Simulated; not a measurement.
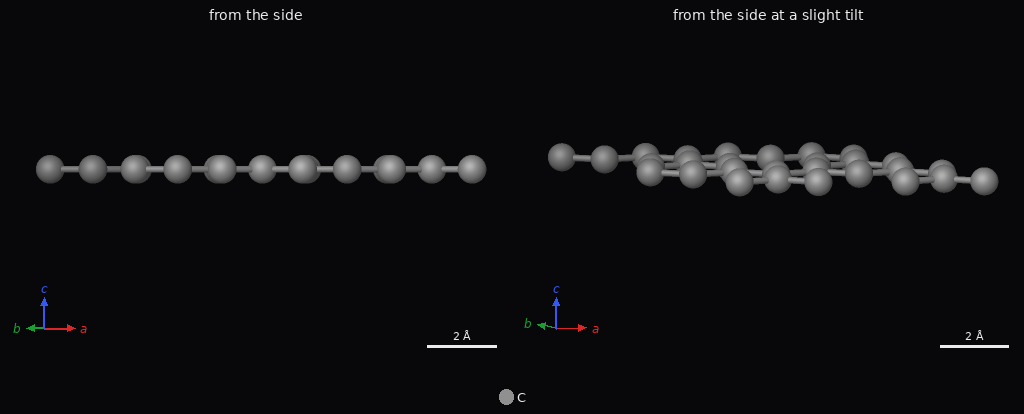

A ball-and-stick picture of a periodic sheet, seen from the side and from the side at a slight tilt. The surface normal points up in side views; the vacuum is left out. 2×2 cells are drawn in the plane, with atoms at the edges repeated.

The cell holds 7 C.

Q: What is its extent along the surface normal?

A: About 0.0 Å from the lowest to the highest atom.

Q: How are the atoms bonded?

A: C takes three kinds of site: three a cell with three C in a distorted trigonal planar arrangement at about 1.4 Å; three a cell with two C in a bent arrangement at about 1.4 Å; one a cell with three C in a trigonal planar arrangement at about 1.4 Å. The contacts within bonding distance build C layers parallel to the surface.

Provenance: a structure type filled with this element by a generator (whether the element takes this form wasn't checked). The geometry is the end of a relaxation with the program, DFT PBE, scalar-relativistic, plane waves, PAW.

The PBE cell relaxation behind this (7 atoms in its input) needed 3.1 min of wall time on one thread of Intel Xeon at 2.5 GHz (Skylake/Cascade Lake), with a peak memory of 0.64 GiB. The host was shared, and the program was a development build.
